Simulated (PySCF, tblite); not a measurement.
# C2H12O2SeSi3: geometry, infrared bands and NMR shifts, part 2 of 2

tblite 0.8.0 and PySCF 2.14.0. Atoms count from 0. Earlier steps stand in the parts before.

## (4) NMR shieldings: PBE0/pcSseg-1

What the job is given:

```
{"job": {"kind": "nmr", "xc": "PBE0", "basis": "pcSseg-1"}, "charge": 0, "multiplicity": 1}
O     -2.166062    -2.254283     0.421475
Si    -0.939388    -2.219183    -0.643255
O      0.123006    -1.123379    -0.101792
C     -0.137917     0.135165     0.423883
C     -0.520618     1.140544    -0.637975
Si    -0.831408     2.889291     0.046641
Se     1.522147     0.649997     1.376481
Si     2.853461    -0.596790     0.010223
H     -2.875997    -2.884765     0.355704
H     -0.124796    -3.421294    -0.638251
H     -1.466088    -1.844361    -1.955929
H     -0.918070     0.069693     1.191578
H     -1.421217     0.760607    -1.128491
H      0.264280     1.160070    -1.397361
H     -1.626909     2.787197     1.271117
H      0.429765     3.581576     0.296821
H     -1.594464     3.604501    -0.980661
H      2.713106    -2.014598     0.313820
H      2.517820    -0.295255    -1.378824
H      4.194202    -0.114054     0.332366
```

Level: GIAO PBE0/pcSseg-1 NMR shielding, non-relativistic, gas phase.

Output:

```text
coarse grid: 76952 points
cycle   1  E = -3502.5945258046  dE = -2.328e-01  |g| = 1.133e+00  |ddm| = 4.158e+00
cycle   2  E = -3502.4086254944  dE =  1.859e-01  |g| = 1.422e+00  |ddm| = 1.778e+00
cycle   3  E = -3502.7521283532  dE = -3.435e-01  |g| = 2.232e-01  |ddm| = 1.310e+00
cycle   4  E = -3502.7598388053  dE = -7.710e-03  |g| = 5.655e-02  |ddm| = 1.988e-01
cycle   5  E = -3502.7604213611  dE = -5.826e-04  |g| = 2.500e-02  |ddm| = 6.753e-02
cycle   6  E = -3502.7605433296  dE = -1.220e-04  |g| = 4.600e-03  |ddm| = 2.258e-02
cycle   7  E = -3502.7605467219  dE = -3.392e-06  |g| = 1.705e-03  |ddm| = 4.897e-03
final grid: 158152 points
cycle   8  E = -3502.7605497081  dE =  4.533e-07  |g| = 2.347e-03  |ddm| = 3.950e-03
cycle   9  E = -3502.7605483947  dE =  1.313e-06  |g| = 3.470e-03  |ddm| = 4.700e-03
cycle  10  E = -3502.7605508365  dE = -2.442e-06  |g| = 2.919e-04  |ddm| = 2.861e-03
cycle  11  E = -3502.7605508535  dE = -1.701e-08  |g| = 3.247e-05  |ddm| = 2.611e-04
cycle  12  E = -3502.7605508537  dE = -2.019e-10  |g| = 7.065e-06  |ddm| = 2.948e-05
converged SCF energy = -3502.7605508537

GIAO shielding tensors (ppm)
atom      isotropic    diamagn.    paramagn.     s11        s22        s33       span
  0 O      304.767     388.707     -83.939    271.614    294.637    348.051     76.437
  1 Si     388.357     881.418    -493.061    368.314    386.984    409.774     41.460
  2 O      230.391     401.615    -171.224    196.639    229.675    264.859     68.220
  3 C      107.928     243.276    -135.347     70.236    109.710    143.838     73.603
  4 C      163.134     254.383     -91.248    144.805    158.116    186.483     41.678
  5 Si     426.428     879.457    -453.029    398.312    417.313    463.660     65.349
  6 Se    1782.999    3003.616   -1220.617   1201.973   1501.443   2645.580   1443.607
  7 Si     418.107     879.430    -461.322    370.569    429.494    454.259     83.690
  8 H       30.396      29.817       0.579     22.153     23.463     45.572     23.419
  9 H       26.901      30.221      -3.320     22.492     25.529     32.682     10.190
 10 H       26.453      30.798      -4.345     22.797     25.045     31.516      8.718
 11 H       26.029      32.929      -6.899     22.396     25.891     29.801      7.404
 12 H       30.064      33.223      -3.159     23.774     29.727     36.692     12.918
 13 H       29.847      32.838      -2.990     26.311     30.043     33.188      6.878
 14 H       28.112      29.118      -1.007     24.513     26.482     33.340      8.828
 15 H       27.528      28.811      -1.282     23.094     27.791     31.700      8.606
 16 H       27.891      28.237      -0.347     24.171     25.291     34.210     10.039
 17 H       27.187      29.642      -2.455     22.865     25.131     33.565     10.700
 18 H       26.909      29.918      -3.009     22.719     25.695     32.313      9.595
 19 H       27.264      28.441      -1.177     23.244     24.652     33.897     10.653
```

Run time: 2.3 min. Hardware: 1 thread of Arm Neoverse N1, shared host; peak memory 1.2 GiB.

The references, computed at this level on geometries of the same kind, shield at (ppm): 1H TMS 31.72, 13C TMS 186.9, 29Si TMS 349.2, 17O H2O 336.1, 77Se Me2Se 1758. Their shielding less the atom's gives the shift. The references are single molecules in the gas phase, so shifts against H2O, NH3, PH3, H3PO4 or CFCl3 are not on the usual liquid scales and can be off by tens of ppm. Atoms listed in one row are averaged.

| atoms | environment | σ (ppm) | δ (ppm) |
| --- | --- | --- | --- |
| C3 | sp3 CH bonded to O and Se | 107.9 | 79.0 |
| C4 | sp3 CH2 bonded to Si | 163.1 | 23.8 |
| H11 | hydrogen on an sp3 CH bonded to O and Se | 26.03 | 5.69 |
| H10 | hydrogen on a silicon bonded to 2 O | 26.45 | 5.26 |
| H9 | hydrogen on a silicon bonded to 2 O | 26.90 | 4.82 |
| H17, H18, H19 | hydrogen on a silicon bonded to Se | 27.12 | 4.60 |
| H14, H15, H16 | hydrogen on a silicon bonded to C | 27.84 | 3.87 |
| H13 | hydrogen on an sp3 CH2 bonded to Si | 29.85 | 1.87 |
| H12 | hydrogen on an sp3 CH2 bonded to Si | 30.06 | 1.65 |
| H8 | hydrogen on an oxygen bonded to Si | 30.40 | 1.32 |
| O2 | oxygen bonded to C, Si | 230.4 | 105.7 |
| O0 | oxygen bonded to Si, H | 304.8 | 31.3 |
| Si1 | silicon bonded to 2 O, 2 H | 388.4 | -39.2 |
| Si7 | silicon bonded to Se, 3 H | 418.1 | -68.9 |
| Si5 | silicon bonded to C, 3 H | 426.4 | -77.3 |
| Se6 | selenium bonded to C, Si | 1783 | -25 |

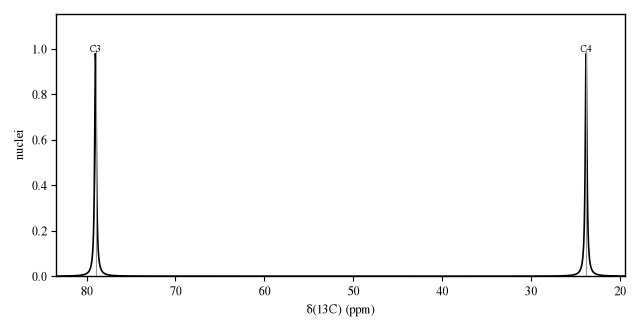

13C lines at the computed shifts, without couplings. Lines are broadened to a width of 0.22 ppm (Lorentzian).

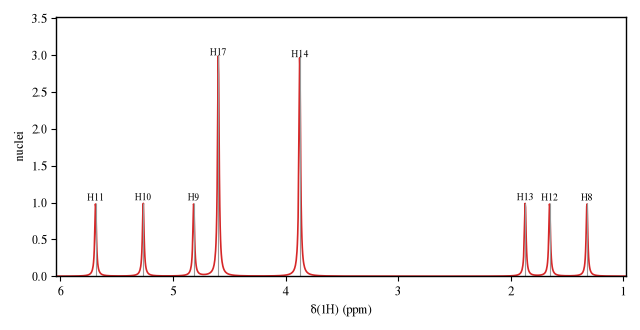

1H lines at the computed shifts, without couplings. Lines are broadened to a width of 0.02 ppm (Lorentzian).

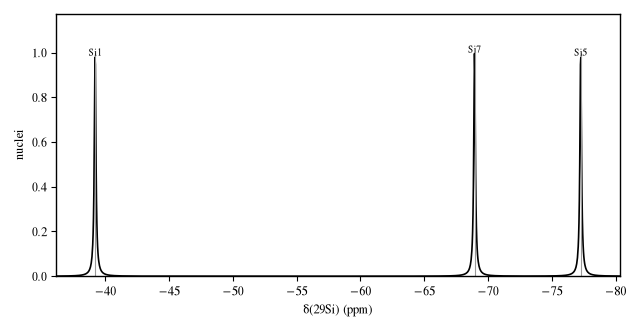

29Si lines at the computed shifts, without couplings. Lines are broadened to a width of 0.15 ppm (Lorentzian).

The run also stored atomic charges by several schemes (e):

| atoms | Mulliken | IAO | Hirshfeld | ESP fit |
| --- | --- | --- | --- | --- |
| O0 | -0.56 | -0.80 | -0.30 | -0.72 |
| Si1 | 0.98 | 1.22 | 0.46 | 0.79 |
| O2 | -0.64 | -0.63 | -0.19 | -0.32 |
| C3 | 0.02 | 0.01 | 0.04 | -0.08 |
| C4 | -0.46 | -0.55 | -0.17 | -0.40 |
| Si5 | 0.50 | 0.59 | 0.30 | 0.43 |
| Se6 | -0.35 | -0.14 | -0.05 | -0.21 |
| Si7 | 0.55 | 0.50 | 0.26 | 0.25 |

IAO charges:

O0 -0.80; Si1 1.22; O2 -0.63; C3 0.01; C4 -0.55; Si5 0.59; Se6 -0.14; Si7 0.50; H8 0.37; H9 -0.16; H10 -0.19; H11 0.15; H12 0.15; H13 0.16; H14 -0.12; H15 -0.10; H16 -0.12; H17 -0.11; H18 -0.12; H19 -0.11

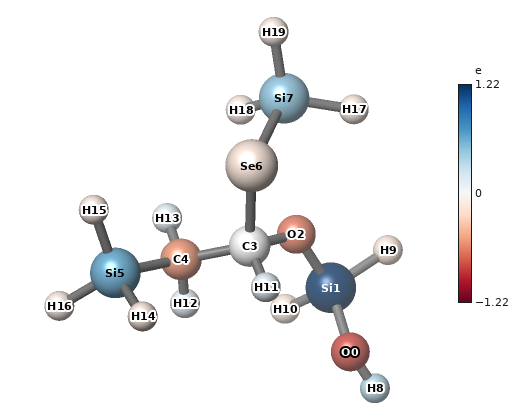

IAO charges, as colours on the atoms.

Mayer bond orders: O0–Si1 1.02, Si1–O2 0.94, O2–C3 0.84, C3–C4 0.99, C4–Si5 0.89, C3–Se6 0.99, Se6–Si7 0.91.

The fields below are evaluated on a grid from the run's orbitals.

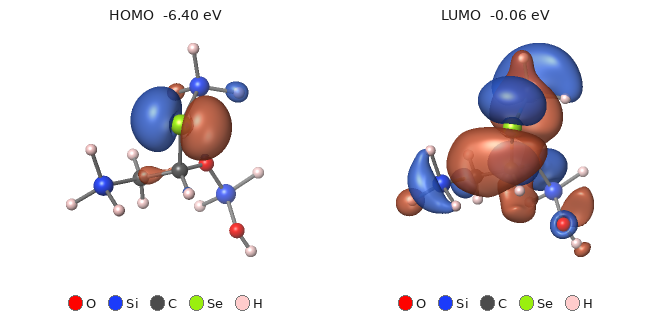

Frontier orbitals at PBE0/pcSseg-1; each surface holds 70 % of the orbital's density, blue and red mark the sign.

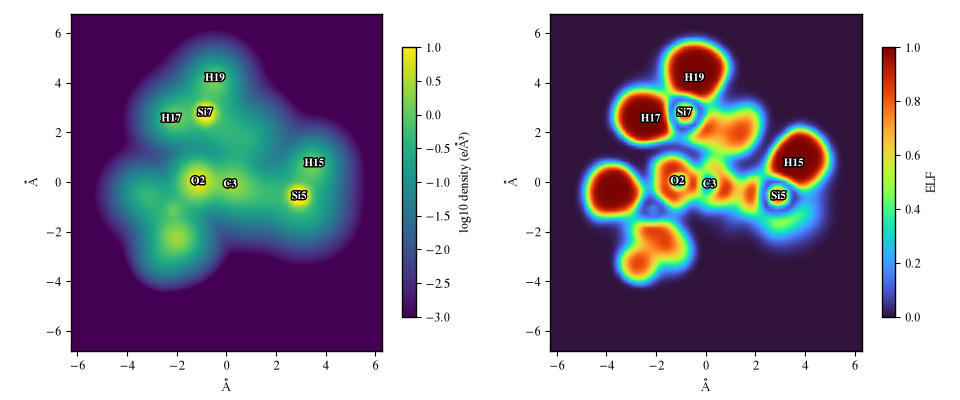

Density (left) and ELF (right) in a plane through or near 7 of the atoms.

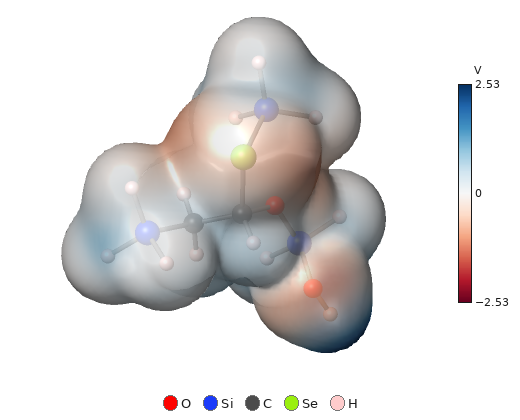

The potential that a unit positive charge feels on the 0.002 e/bohr³ surface, from -1.03 V near Se6 to 2.53 V near H8.

## (5) What came out

What follows sums up all 2 parts.

| quantity | value |
| --- | --- |
| strongest single infrared mode (GFN2-xTB) | 2251 cm⁻¹, 545 km/mol |
| zero-point energy (GFN2-xTB) | 80.3 kcal/mol |
| 13C shifts against TMS (PBE0/pcSseg-1) | 79.0, 23.8 ppm |
| 1H shifts against TMS (PBE0/pcSseg-1, means over atoms taken as alike) | 5.69, 5.26, 4.82, 4.60, 3.87, 1.87, 1.65, 1.32 ppm |
| 17O shifts against H2O (PBE0/pcSseg-1) | 105.7, 31.3 ppm |
| 29Si shifts against TMS (PBE0/pcSseg-1) | -39.2, -68.9, -77.3 ppm |
| 77Se shifts against Me2Se (PBE0/pcSseg-1) | -25 ppm |
| surface potential, least and greatest | -1.03 V and 2.53 V |

In words: The optimisation took 300 steps and gained 0.951 eV; among the close pairs (by a distance rule), Si1–O2 changed most, from 1.716 to 1.619 Å. No mode is imaginary among the 54: a minimum at this level. Unscaled tight-binding wavenumbers are off by several per cent, some by more. Its intensities can rank the bands wrongly. The most deshielded carbon is C3 (sp3 CH bonded to O and Se), at 79.0 ppm: deshielded by the electronegative neighbour. The most deshielded hydrogen is H11 (hydrogen on an sp3 CH bonded to O and Se), at 5.69 ppm: its carbon carries O, hence the downfield position. At PBE0/pcSseg-1: The widest tensor belongs to Se6: span 1444 ppm, with a paramagnetic part of -1221 ppm. Spin-orbit coupling is left out, which matters for shieldings and couplings at and beside the heavy atoms.
